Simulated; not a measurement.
# Calculations on GaH4O2Cl

## 1. Relaxation

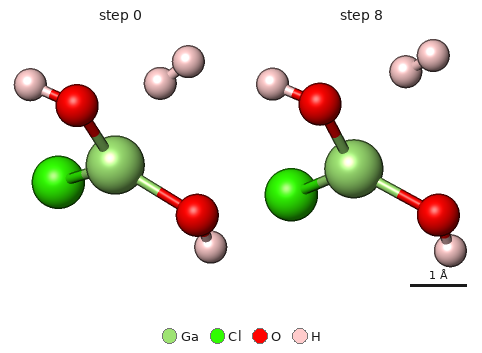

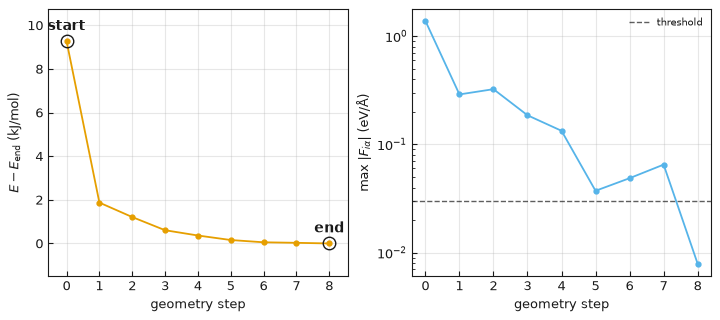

First and last geometry of a relaxation of GaH₄O₂Cl, with the history of the run. A ball-and-stick model, seen from a free direction.

The run was meant to prepare an end point of a later path (reaction) calculation, from a guessed geometry; whether the relaxed structure still is that end point isn't judged here.

The calculation used RKS PBE/def2-SVP. Set-up: no spin polarisation; force threshold 0.03 eV/Å; at most 50 steps.

**What do the curves and the structures tell?**

It converged. The largest move after the best rigid fit is that of the Cl atom, 0.30 Å. Largest moves by element: Cl 0.30 Å, H 0.23 Å, Ga 0.09 Å, O 0.09 Å. Among the contacts that change: Cl–Ga 2.220 → 2.169 Å, H–H 0.724 → 0.770 Å. Over 8 geometry steps the energy falls by 9.28 kJ/mol. Largest force component: 1.4 eV/Å at the start, 0.0079 eV/Å at the end. Cost: 16 s on 2 threads of AMD EPYC 7R43 64-Core Processor (Zen 3), on a shared host, peak memory 0.15 GiB.

```csv
step,"E − E(0), kJ/mol","largest force component, eV/Å"
0,0.00,1.3862
1,-7.40,0.2899
2,-8.07,0.3243
3,-8.67,0.1860
4,-8.91,0.1337
5,-9.12,0.0373
6,-9.22,0.0488
7,-9.25,0.0651
8,-9.28,0.0079
```

Limits of the set-up: the start holds two separate molecules, 2.5 Å apart at their closest, whose relative position is a soft coordinate and is computed without a dispersion correction.

## 2. Relaxation

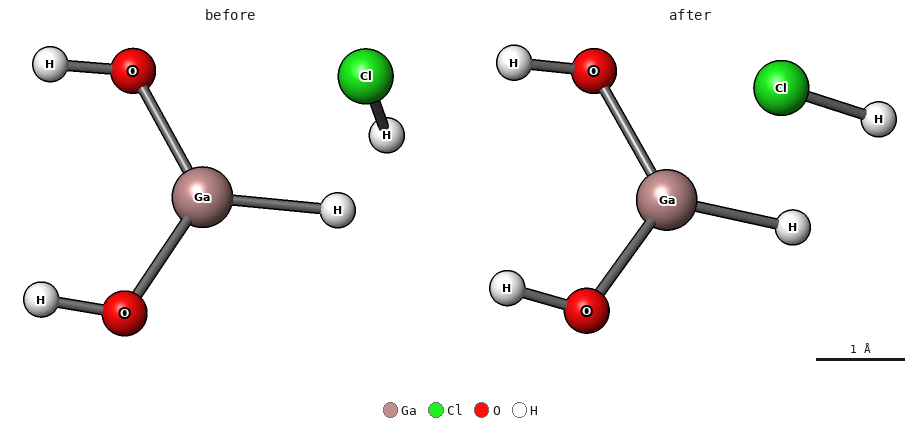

The structure of GaH4O2Cl before (left) and after (right) a relaxation, at one scale.

Style: ball-and-stick. Shown at a tilt.

The run was meant to prepare an end point of a later path (reaction) calculation, from a guessed geometry; whether the relaxed structure still is that end point isn't judged here.

The calculation used RKS PBE/def2-SVP. Settings: no spin polarisation; force threshold 0.03 eV/Å; at most 50 steps.

Summarise the run.

Answer. The largest move after the best rigid fit is that of the Cl atom, 0.56 Å. Largest moves by element: Cl 0.56 Å, H 0.56 Å, Ga 0.09 Å, O 0.04 Å. Among the contacts that change: Cl–Ga 3.436 → 3.021 Å, Cl–H 1.342 → 1.299 Å, Ga–H 1.569 → 1.560 Å, Ga–O 1.800 → 1.808 Å. Bond angles that change, for instance: O–Ga–O 123.8° → 120.8°. After 9 accepted moves (10 points after the start) the energy has fallen by 8.87 kJ/mol. Largest force component: 0.69 eV/Å at the start, 0.021 eV/Å at the end. The line search rejected the trial step at point 1 of the run, counted from 0. Cost: 17 s on 2 threads of AMD EPYC 7R43 64-Core Processor (Zen 3), with other jobs on the host, peak memory 0.16 GiB.

## 3. Path

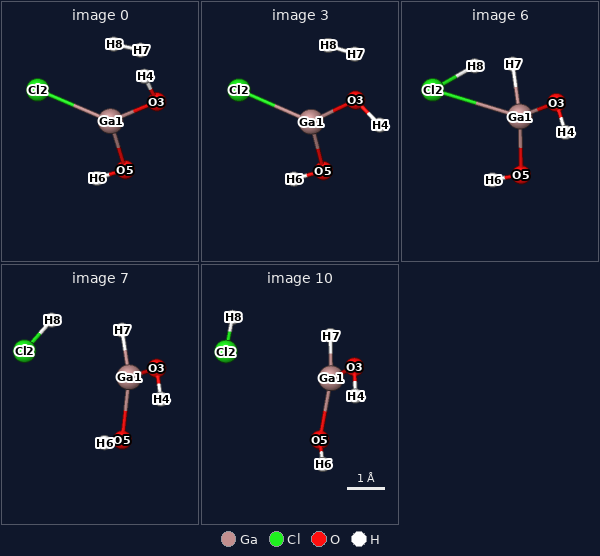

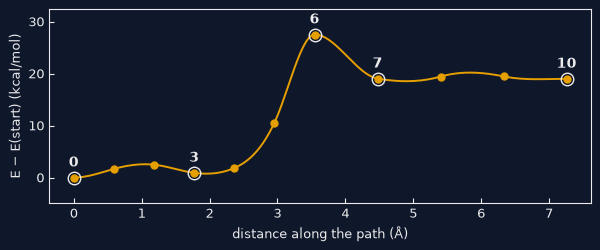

A nudged-elastic-band calculation for GaH₄O₂Cl, made up at the start of GaH$_{2}$O$_{2}$Cl and H2. Images are numbered from 0 (start) to 10 (end). The picture is a ball-and-stick view, seen from a free direction.

Theory: RKS PBE/def2-SVP. Settings: 9 movable images; climbing image; force threshold 0.03 eV/Å; iteration limit 60; starting path through a guess of the saddle point.

> What happens along the path, and what is the barrier?

Forward barrier 27.5 kcal/mol, backward barrier 8.5 kcal/mol, with image 6 at the top; the reaction energy is +19.0 kcal/mol. The profile has 3 maxima (images 2, 6, 9) with a dip at image 3 (+0.9 kcal/mol), so the process runs in steps. The path has more than one stage, and so few images may leave a stage unresolved. Breaking: Ga1–Cl2 (2.17 → 2.51 at the top → 3.02 Å), H7–H8 (0.77 → 1.12 at the top → 2.82 Å). Forming: Cl2–H8 (3.05 → 1.55 at the top → 1.30 Å), Ga1–H7 (2.88 → 1.71 at the top → 1.56 Å). The band converged in 26 iterations. The largest component of the band force went from 11 to 0.028 eV/Å. The climbing image converged on the top of the path. Its vibrational analysis gives one imaginary mode (694i cm⁻¹), as a transition state must have.

Limits of the set-up: the start holds two separate molecules, 2.8 Å apart at their closest, whose relative position is a soft coordinate and is computed without a dispersion correction.

The run took 5.6 min on 2 threads of AMD EPYC 7R43 64-Core Processor (Zen 3), with other jobs on the host, peak memory 0.15 GiB.
